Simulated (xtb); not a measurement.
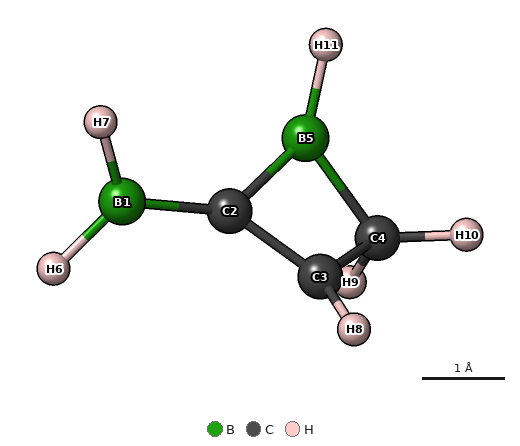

Fig. 1: The structure (ball-and-stick view, seen at a tilt; atoms are numbered from 1 in the order of the input). Bond lengths as drawn: B–C 1.50 to 1.58 Å, B–H 1.18 to 1.19 Å, C–C 1.37 to 1.51 Å and C–H 1.08 to 1.09 Å.

## Run report: C₃H₆B₂, frequency calculation

The run: frequency calculation of C₃H₆B₂. Method and program: GFN1-xTB (xtb 6.7.1).

The geometry was optimised with GFN1-xTB.

Log:
```
* xtb version 6.7.1
   ID    Z sym.   atoms
    1    5 b      1, 5
    2    6 c      2-4
    3    1 h      6-11

           -------------------------------------------------
          |                Calculation Setup                |
           -------------------------------------------------

          program call               : xtb struc.tmol --hess --input detailed.inp --gfn 1 -c 0 -u 0
          coordinate file            : struc.tmol
          omp threads                :                     1

           -------------------------------------------------
          |                 G F N 1 - x T B                 |
           -------------------------------------------------

      * Hamiltonian:
        H0-scaling (s, p, d)           1.850000    2.250000    2.000000
        zeta-weighting                 0.000000
      * Dispersion:
        s8                             2.400000
        a1                             0.630000
        a2                             5.000000
        s9                             0.000000
      * Repulsion:
        kExp                           1.500000
        rExp                           1.000000
      * Coulomb:
        alpha                          2.000000
        third order                    atomic
        anisotropic                    false
      * Halogen bond correction:
        rad-scale                      1.300000
        damping                        0.440000

          ...................................................
          :                      SETUP                      :
          :.................................................:
          :  # basis functions                  32          :
          :  # atomic orbitals                  32          :
          :  # shells                           22          :
          :  # electrons                        24          :
          :  # halogen bonds                     0          :
          :  max. iterations                   250          :
          :  Hamiltonian                  GFN1-xTB          :
          :  restarted?                      false          :
          :  GBSA solvation                  false          :
          :  PC potential                    false          :
          :  electronic temp.          300.0000000     K    :
          :  accuracy                    1.0000000          :
          :  -> integral cutoff          0.2500000E+02      :
          :  -> integral neglect         0.1000000E-07      :
          :  -> SCF convergence          0.1000000E-05 Eh   :
          :  -> wf. convergence          0.2000000E-04 e    :
          :  Broyden damping             0.4000000          :
          :  net charge                          0          :
          :  unpaired electrons                  0          :
          ...................................................

 iter      E             dE          RMSdq      gap      omega  full diag
   1    -12.4488737 -0.124489E+02  0.924E+00    3.52       0.0  T
   2    -12.4686890 -0.198154E-01  0.552E+00    3.75       1.0  T
   3    -12.4682068  0.482232E-03  0.890E-01    3.47       1.0  T
   4    -12.4721206 -0.391382E-02  0.328E-01    3.58       1.0  T
   5    -12.4724184 -0.297779E-03  0.510E-02    3.62       1.0  T
   6    -12.4724358 -0.174254E-04  0.633E-03    3.62       4.8  T
   7    -12.4724360 -0.200040E-06  0.130E-03    3.62      23.2  T
   8    -12.4724360 -0.413968E-08  0.326E-04    3.62      92.4  T
   9    -12.4724360 -0.205183E-09  0.614E-05    3.62     491.0  T
  10    -12.4724360 -0.149214E-12  0.369E-05    3.62     817.7  T

   *** convergence criteria satisfied after 10 iterations ***

         #    Occupation            Energy/Eh            Energy/eV
      -------------------------------------------------------------
         1        2.0000           -0.6623358             -18.0231
       ...           ...                  ...                  ...
         6        2.0000           -0.5216938             -14.1960
         7        2.0000           -0.5138523             -13.9826
         8        2.0000           -0.4863160             -13.2333
         9        2.0000           -0.4715267             -12.8309
        10        2.0000           -0.4446342             -12.0991
        11        2.0000           -0.4347007             -11.8288
        12        2.0000           -0.4223539             -11.4928 (HOMO)
        13                         -0.2892597              -7.8712 (LUMO)
        14                         -0.2523248              -6.8661
        15                         -0.2031971              -5.5293
        16                         -0.1091071              -2.9690
        17                         -0.1012155              -2.7542
       ...                                ...                  ...
        32                          0.7167445              19.5036
      -------------------------------------------------------------
                  HL-Gap            0.1330942 Eh            3.6217 eV
             Fermi-level           -0.3558068 Eh           -9.6820 eV

 SCC (total)                   0 d,  0 h,  0 min,  0.020 sec
 SCC setup                      ...        0 min,  0.000 sec (  0.854%)
 Dispersion                     ...        0 min,  0.000 sec (  0.420%)
 classical contributions        ...        0 min,  0.000 sec (  0.165%)
 integral evaluation            ...        0 min,  0.005 sec ( 23.240%)
 iterations                     ...        0 min,  0.005 sec ( 24.358%)
 molecular gradient             ...        0 min,  0.010 sec ( 49.241%)
 printout                       ...        0 min,  0.000 sec (  1.548%)

         :::::::::::::::::::::::::::::::::::::::::::::::::::::
         ::                     SUMMARY                     ::
         :::::::::::::::::::::::::::::::::::::::::::::::::::::
         :: total energy             -12.277325248927 Eh    ::
         :: gradient norm              0.000030501046 Eh/a0 ::
         :: HOMO-LUMO gap              3.621676412967 eV    ::
         ::.................................................::
         :: SCC energy               -12.472436032736 Eh    ::
         :: -> electrostatic           0.003149451721 Eh    ::
         :: repulsion energy           0.198311543955 Eh    ::
         :: dispersion energy         -0.003200760146 Eh    ::
         :: halogen bond corr.         0.000000000000 Eh    ::
         :: add. restraining           0.000000000000 Eh    ::
         :: total charge              -0.000000000000 e     ::
         :::::::::::::::::::::::::::::::::::::::::::::::::::::

           -------------------------------------------------
          |                Numerical Hessian                |
           -------------------------------------------------
step length          :   0.05000
SCC accuracy         :   0.30000
Hessian scale factor :   1.00000
frozen atoms in %    :   0.00000    0
RMS gradient         :   0.00003
estimated CPU  time      0.02 min

writing file <hessian>.

 projected vibrational frequencies (cm⁻¹)
eigval :       -0.00    -0.00    -0.00    -0.00     0.00     0.00
eigval :      178.80   189.20   253.60   345.50   568.54   673.38
eigval :      733.93   810.47   832.93   841.86   874.29   910.02
eigval :      959.43  1028.18  1043.63  1097.68  1164.20  1197.19
eigval :     1231.85  1439.74  1589.18  2532.75  2557.53  2582.81
eigval :     3034.12  3076.47  3090.92
           -------------------------------------------------
          |                Property Printout                |
           -------------------------------------------------

    * Orbital Energies and Occupations

         #    Occupation            Energy/Eh            Energy/eV
      -------------------------------------------------------------
         1        2.0000           -0.6623358             -18.0231
         2        2.0000           -0.6171163             -16.7926
         3        2.0000           -0.5960177             -16.2185
         4        2.0000           -0.5755668             -15.6620
         5        2.0000           -0.5472953             -14.8927
         6        2.0000           -0.5216938             -14.1960
         7        2.0000           -0.5138523             -13.9826
         8        2.0000           -0.4863161             -13.2333
         9        2.0000           -0.4715268             -12.8309
        10        2.0000           -0.4446343             -12.0991
        11        2.0000           -0.4347008             -11.8288
        12        2.0000           -0.4223539             -11.4928 (HOMO)
        13                         -0.2892600              -7.8712 (LUMO)
        14                         -0.2523250              -6.8661
        15                         -0.2031973              -5.5293
        16                         -0.1091069              -2.9689
        17                         -0.1012154              -2.7542
        18                         -0.0728616              -1.9827
        19                         -0.0711891              -1.9372
        20                         -0.0567697              -1.5448
        21                         -0.0479036              -1.3035
        22                          0.0530680               1.4441
        23                          0.1527140               4.1556
       ...                                ...                  ...
        32                          0.7167444              19.5036
      -------------------------------------------------------------
                  HL-Gap            0.1330939 Eh            3.6217 eV
             Fermi-level           -0.3558069 Eh           -9.6820 eV

  Mulliken/CM5 charges         n(s)   n(p)   n(d)
     1b     0.18160 -0.09926   1.017  1.802  0.000
     2c    -0.15016 -0.02061   1.136  3.014  0.000
     3c     0.03954  0.01647   1.087  2.873  0.000
     4c    -0.13790 -0.17717   1.038  3.100  0.000
     5b     0.18734 -0.08649   1.008  1.804  0.000
     6h    -0.07906  0.02513   1.079  0.000  0.000
     7h    -0.07977  0.02465   1.080  0.000  0.000
     8h     0.03446  0.09033   0.966  0.000  0.000
     9h     0.03971  0.09873   0.960  0.000  0.000
    10h     0.02944  0.08589   0.971  0.000  0.000
    11h    -0.06522  0.04233   1.065  0.000  0.000

Wiberg/Mayer (AO) data.
largest (>0.10) Wiberg bond orders for each atom

 ---------------------------------------------------------------------------
     #   Z sym  total        # sym  WBO       # sym  WBO       # sym  WBO
 ---------------------------------------------------------------------------
     1   5 b    3.229 --     2 c    1.172     7 h    0.955     6 h    0.954
     2   6 c    3.934 --     3 c    1.594     1 b    1.172     5 b    1.069
     3   6 c    3.948 --     2 c    1.594     4 c    1.007     8 h    0.967
                             5 b    0.266
     4   6 c    3.967 --     3 c    1.007     5 b    0.976    10 h    0.972
                             9 h    0.958
     5   5 b    3.358 --     2 c    1.069     4 c    0.976    11 h    0.940
                             3 c    0.266
     6   1 h    1.000 --     1 b    0.954
     7   1 h    0.998 --     1 b    0.955
     8   1 h    1.003 --     3 c    0.967
     9   1 h    1.014 --     4 c    0.958
    10   1 h    1.003 --     4 c    0.972
    11   1 h    0.997 --     5 b    0.940
 ---------------------------------------------------------------------------

Topologies differ in total number of bonds
Writing topology from bond orders to xtbtopo.mol

 dipole moment from electron density (au)
     X       Y       Z
   0.4802   0.1685   0.2835  total (Debye):    1.481

           -------------------------------------------------
          |               Frequency Printout                |
           -------------------------------------------------
 projected vibrational frequencies (cm⁻¹)
eigval :       -0.00    -0.00    -0.00    -0.00     0.00     0.00
eigval :      178.80   189.20   253.60   345.50   568.54   673.38
eigval :      733.93   810.47   832.93   841.86   874.29   910.02
eigval :      959.43  1028.18  1043.63  1097.68  1164.20  1197.19
Molecule has no symmetry elements
It seems to be the C1 point group
eigval :     1231.85  1439.74  1589.18  2532.75  2557.53  2582.81
eigval :     3034.12  3076.47  3090.92
 reduced masses (amu)
   1:  9.21   2:  9.04   3:  9.11   4:  9.00   5: 10.48   6: 10.12   7:  6.55   8:  4.58
   9:  6.11  10:  7.51  11:  6.86  12:  4.29  13:  5.22  14:  4.38  15:  5.06  16:  4.50
  17:  6.08  18:  5.96  19:  6.49  20:  5.11  21:  5.35  22:  6.16  23:  6.94  24:  5.26
  25:  6.76  26:  2.52  27: 11.57  28:  1.45  29:  2.08  30:  1.88  31:  1.65  32:  1.92
  33:  1.89
 IR intensities (km·mol⁻¹)
   1:  0.51   2:  0.55   3:  0.67   4:  0.25   5:  0.12   6:  0.16   7:  2.63   8: 12.59
   9: 12.84  10:  4.29  11:  0.23  12: 25.07  13: 14.14  14: 10.68  15: 54.41  16: 47.11
  17:  2.29  18: 17.70  19: 21.86  20: 30.35  21: 18.00  22: 21.07  23: 71.33  24: 84.68
  25: 21.53  26: 16.22  27: 46.69  28:136.00  29:135.27  30:150.00  31: 28.14  32:  5.19
  33: 19.13
 Raman intensities (Ä⁴*amu⁻¹)
   1:  0.00   2:  0.00   3:  0.00   4:  0.00   5:  0.00   6:  0.00   7:  0.00   8:  0.00
   9:  0.00  10:  0.00  11:  0.00  12:  0.00  13:  0.00  14:  0.00  15:  0.00  16:  0.00
  17:  0.00  18:  0.00  19:  0.00  20:  0.00  21:  0.00  22:  0.00  23:  0.00  24:  0.00
  25:  0.00  26:  0.00  27:  0.00  28:  0.00  29:  0.00  30:  0.00  31:  0.00  32:  0.00
  33:  0.00
 output can be read by thermo (or use thermo option).
 writing <g98.out> molden fake output.
 recommended (thermochemical) frequency scaling factor: 1.0
           -------------------------------------------------
          |             Thermodynamic Functions             |
           -------------------------------------------------

c1  symmetry found (for desy threshold:  0.10E+00) used in thermo

          ...................................................
          :                      SETUP                      :
          :.................................................:
          :  # frequencies                          27      :
          :  # imaginary freq.                       0      :
          :  linear?                             false      :
          :  only rotor calc.                    false      :
          :  symmetry                               c1      :
          :  rotational number                       1      :
          :  scaling factor                  1.0000000      :
          :  rotor cutoff                   50.0000000 cm⁻¹ :
          :  imag. cutoff                  -20.0000000 cm⁻¹ :
          :.................................................:

    mode    ω/cm⁻¹     T·S(HO)/kcal·mol⁻¹    T·S(FR)/kcal·mol⁻¹   T·S(vib)
   ------------------------------------------------------------------------
       1    178.80    -0.69794 ( 99.39%)    -0.67878 (  0.61%)    -0.69782
       2    189.20    -0.66655 ( 99.51%)    -0.66205 (  0.49%)    -0.66653
       3    253.60    -0.50848 ( 99.85%)    -0.57534 (  0.15%)    -0.50858
   ------------------------------------------------------------------------

   temp. (K)  partition function   enthalpy   heat capacity  entropy
                                   cal/mol     cal/K/mol   cal/K/mol   J/K/mol
 298.15  VIB   6.53                 1844.125     14.796      9.914
         ROT  0.587E+05              888.752      2.981     24.801
         INT  0.383E+06             2732.878     17.777     34.715
         TR   0.492E+27             1481.254      4.968     38.356
         TOT                        4214.1316    22.7448    73.0713   305.7301

       T/K    H(0)-H(T)+PV         H(T)/Eh          T*S/Eh         G(T)/Eh
   ------------------------------------------------------------------------
    298.15    0.671565E-02    0.860829E-01    0.347185E-01    0.513644E-01
   ------------------------------------------------------------------------

         :::::::::::::::::::::::::::::::::::::::::::::::::::::
         ::                  THERMODYNAMIC                  ::
         :::::::::::::::::::::::::::::::::::::::::::::::::::::
         :: total free energy         -12.225960866578 Eh   ::
         ::.................................................::
         :: total energy              -12.277325248933 Eh   ::
         :: zero point energy           0.079367246524 Eh   ::
         :: G(RRHO) w/o ZPVE           -0.028002864169 Eh   ::
         :: G(RRHO) contrib.            0.051364382355 Eh   ::
         :::::::::::::::::::::::::::::::::::::::::::::::::::::

           -------------------------------------------------
          | TOTAL ENERGY              -12.277325248933 Eh   |
          | TOTAL ENTHALPY            -12.191242356307 Eh   |
          | TOTAL FREE ENERGY         -12.225960866578 Eh   |
          | GRADIENT NORM               0.000030472466 Eh/α |
          | HOMO-LUMO GAP               3.621670101339 eV   |
           -------------------------------------------------

------------------------------------------------------------------------
------------------------------------------------------------------------
 total:
 *  cpu-time:     0 d,  0 h,  0 min,  1.178 sec
 * ratio c/w:     0.699 speedup
 SCF:
 *  cpu-time:     0 d,  0 h,  0 min,  0.020 sec
 * ratio c/w:     1.000 speedup
 analytical hessian:
 *  cpu-time:     0 d,  0 h,  0 min,  1.143 sec
 * ratio c/w:     0.693 speedup
```

File vibspectrum:
```
$vibrational spectrum
#  mode     symmetry     wave number   IR intensity    selection rules
#                         cm**(-1)      (km*mol⁻¹)        IR
     1                      -0.00         0.00000          -
     2                      -0.00         0.00000          -
     3                      -0.00         0.00000          -
     4                      -0.00         0.00000          -
     5                       0.00         0.00000          -
     6                       0.00         0.00000          -
     7        a            178.80         2.63377         YES
     8        a            189.20        12.58897         YES
     9        a            253.60        12.84202         YES
    10        a            345.50         4.28751         YES
    11        a            568.54         0.22501         YES
    12        a            673.38        25.06675         YES
    13        a            733.93        14.14182         YES
    14        a            810.47        10.68108         YES
    15        a            832.93        54.41428         YES
    16        a            841.86        47.11350         YES
    17        a            874.29         2.29086         YES
    18        a            910.02        17.69743         YES
    19        a            959.43        21.85978         YES
    20        a           1028.18        30.35386         YES
    21        a           1043.63        18.00375         YES
    22        a           1097.68        21.06893         YES
    23        a           1164.20        71.33228         YES
    24        a           1197.19        84.67825         YES
    25        a           1231.85        21.52876         YES
    26        a           1439.74        16.22304         YES
    27        a           1589.18        46.68676         YES
    28        a           2532.75       136.00054         YES
    29        a           2557.53       135.27319         YES
    30        a           2582.81       149.99979         YES
    31        a           3034.12        28.14181         YES
    32        a           3076.47         5.18621         YES
    33        a           3090.92        19.13261         YES
$end
```

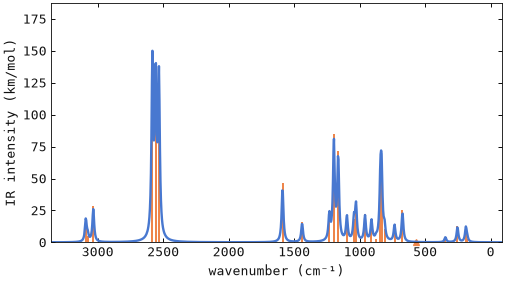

Fig. 2: Harmonic infrared spectrum, unscaled: sticks (degenerate modes added up, dark ones marked on the axis) with a Lorentzian envelope of 16 cm⁻¹ full width, scaled to the tallest stick. 27 modes from 179 to 3091 cm⁻¹, none imaginary. The strongest line is at 2583 cm⁻¹ (150 km/mol).

This output came from the following input.

Input (struc.tmol):
```
$coord
     -3.930327983042     -0.280038514408      0.522754937855  b
     -1.119095811003     -0.104180601251      0.166503768841  c
      1.051575896571      0.332894154114      1.514955639590  c
      3.101683077393     -0.447335968221     -0.300220789419  c
      0.758158121200      0.241941635736     -2.018151912055  b
     -4.825188892097     -1.904862830884      1.782918804062  h
     -5.312568156899      1.064671698614     -0.622249018317  h
      1.302191375218      1.381692153281      3.256791797703  h
      3.556899203554     -2.442357632511     -0.115481163476  h
      4.837604392736      0.666185150714     -0.334216962401  h
      0.579087673630      1.491409652077     -3.853605102382  h
$end
```

File detailed.inp:
```
$hess
   step=0.05
$end
```

Launched with:
```bash
xtb struc.tmol --hess --input detailed.inp --gfn 1 -c 0 -u 0 > run.log 2> xtb.err
```

Results in brief:

```tsv
quantity	value
outcome	converged
electrons treated	24
total energy	−12.277325 hartree
dispersion energy	−0.003201 hartree
basis functions	32
HOMO	−11.49 eV
LUMO	−7.87 eV
zero-point energy	0.079367 hartree
dipole moment	1.48 D
wavenumbers, lowest and highest	179 and 3091 cm⁻¹
hardware	1 thread of Intel Xeon @ 2.50GHz (Skylake/Cascade Lake), 189 GiB of memory available, shared host
wall time	1.8 s
peak memory	0.07 GiB
```

Notes:

Settings noted for this run: method = gfn1-xtb; task = frequencies; x = {"hess_step": 0.05}; geo = {"prev": "A"}. These settings are looser than, or depart from, a standard set-up, so the numbers are not reference values for this system.
